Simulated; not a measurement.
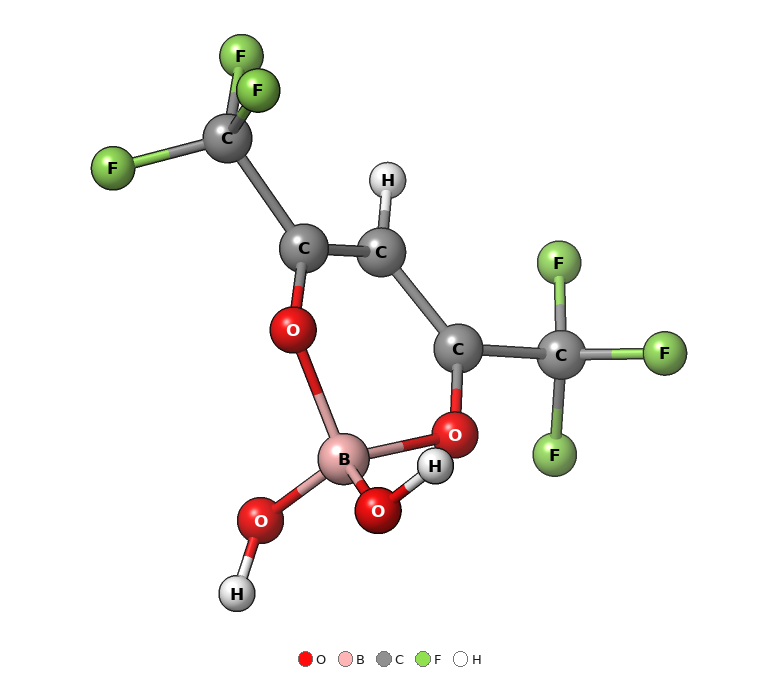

The picture shows the input geometry.

Input file:

```yaml
crystal:
  periodic: [false, false, false]
  atoms:
    - {symbol: O, position_ang: [1.374333, -0.267076, 2.632226]}
    - {symbol: B, position_ang: [0.396339, -0.501196, 1.679480]}
    - {symbol: O, position_ang: [-0.630313, -1.369307, 2.024908]}
    - {symbol: O, position_ang: [-0.266084, 0.848262, 1.217756]}
    - {symbol: C, position_ang: [-0.710964, 1.009747, 0.048872]}
    - {symbol: C, position_ang: [-1.572221, 2.261849, -0.122248]}
    - {symbol: F, position_ang: [-0.853638, 3.346128, 0.156450]}
    - {symbol: F, position_ang: [-2.026134, 2.369798, -1.369251]}
    - {symbol: F, position_ang: [-2.612098, 2.219844, 0.700358]}
    - {symbol: C, position_ang: [-0.422205, 0.185401, -1.025096]}
    - {symbol: C, position_ang: [0.530050, -0.789833, -0.783434]}
    - {symbol: C, position_ang: [1.112199, -1.628356, -1.922198]}
    - {symbol: F, position_ang: [2.414887, -1.385813, -2.041285]}
    - {symbol: F, position_ang: [0.942838, -2.920433, -1.674530]}
    - {symbol: F, position_ang: [0.525486, -1.341679, -3.082491]}
    - {symbol: O, position_ang: [1.034040, -1.036937, 0.345842]}
    - {symbol: H, position_ang: [2.066865, 0.336378, 2.362732]}
    - {symbol: H, position_ang: [-0.521864, -1.704407, 2.916254]}
    - {symbol: H, position_ang: [-0.823317, 0.363331, -2.007945]}
basis:
  gaussian: {orbitals: def2-SVP}
hamiltonian: {xc: {name: revPBE}, dispersion: d3bj}
md: {timestep: 1 fs, n_steps: 20, ensemble: nvt_nose_hoover, temperature: 500, initial_velocities: maxwell_boltzmann, seed: 2}
```

It was started with:

```sh
dft run in.yaml --threads 11 --pin off --events-out ev --progress --plain --max-ram 166912MiB --backend cuda --devices 0, --max-vram 75GiB
```

Result (its end):

```
mean field -30369.95206035 eV, -1116.0751527249 hartree, gradient 2.3e-5 eV, S^2 0.000000; 1 other end points of the search recorded, 0 dependent functions left out
the calculation of the forces begins
reference -30369.95210125 eV, -1116.0751542282 hartree; 62, 62 occupied and 177, 177 virtual orbitals, 2578 factors
md step    20: t =    20.00 fs  T =   283.1 K  F+E_penalty+E_count = -30371.16180303 eV  E_kin = 0.622111 eV  conserved = -30370.54656712 eV  (37 SCF iters, 3 dispersion substeps)
Total energy: -30371.16184394 eV, -1116.1196114518 hartree
Atom 0 at     1.350876    -0.375505     2.757830 Å, force     1.284460     2.299854    -0.636721 eV/Å
Atom 1 at     0.425630    -0.602282     1.728556 Å, force    -0.184826    -0.634594     0.978186 eV/Å
Atom 2 at    -0.605384    -1.505625     2.116041 Å, force     0.143923     0.593899    -1.312714 eV/Å
Atom 3 at    -0.201468     0.867837     1.212255 Å, force    -0.543235    -0.017852     0.029131 eV/Å
Atom 4 at    -0.692806     1.033383     0.040903 Å, force    -0.642194     0.342509    -0.833133 eV/Å
Atom 5 at    -1.608276     2.349186    -0.177837 Å, force     1.214053    -1.908656    -0.850160 eV/Å
Atom 6 at    -0.810166     3.376696     0.149666 Å, force    -0.178862     0.743868    -0.846519 eV/Å
Atom 7 at    -2.166576     2.411448    -1.480611 Å, force     1.358639     0.274610     1.648226 eV/Å
Atom 8 at    -2.607574     2.317746     0.659450 Å, force    -1.375032     0.060841     0.940262 eV/Å
Atom 9 at    -0.406585     0.157173    -1.033545 Å, force     0.190346     0.323639     1.439208 eV/Å
Atom 10 at     0.549668    -0.807618    -0.747989 Å, force     0.764530    -0.786848    -0.449259 eV/Å
Atom 11 at     1.102292    -1.620357    -1.964563 Å, force     0.991683     0.651875     1.808949 eV/Å
Atom 12 at     2.447740    -1.240184    -2.116449 Å, force    -1.381018    -0.850377    -0.178661 eV/Å
Atom 13 at     0.970398    -2.912980    -1.644623 Å, force     0.670601    -0.520645    -0.274006 eV/Å
Atom 14 at     0.440943    -1.407596    -3.094266 Å, force    -0.032443     0.324814    -0.689644 eV/Å
Atom 15 at     1.094350    -1.109997     0.395402 Å, force    -0.817640     0.424140    -0.587824 eV/Å
Atom 16 at     1.907230     0.475056     2.596954 Å, force    -1.179974    -1.932087     0.303644 eV/Å
Atom 17 at    -0.670504    -1.630384     3.073995 Å, force     0.258760     0.213753     0.115257 eV/Å
Atom 18 at    -0.726752     0.249690    -2.052427 Å, force    -0.541771     0.397258    -0.604221 eV/Å
Dipole moment:    -0.081951     0.342228    -0.227859 e Å
```

The run converged.

Run time: the calculation behind this (19 atoms in its input) needed 15 s (wall time) on one NVIDIA H100 GPU, with 11 threads of AMD EPYC 7R13. The host was shared, so the time is rough. The program was a development build.
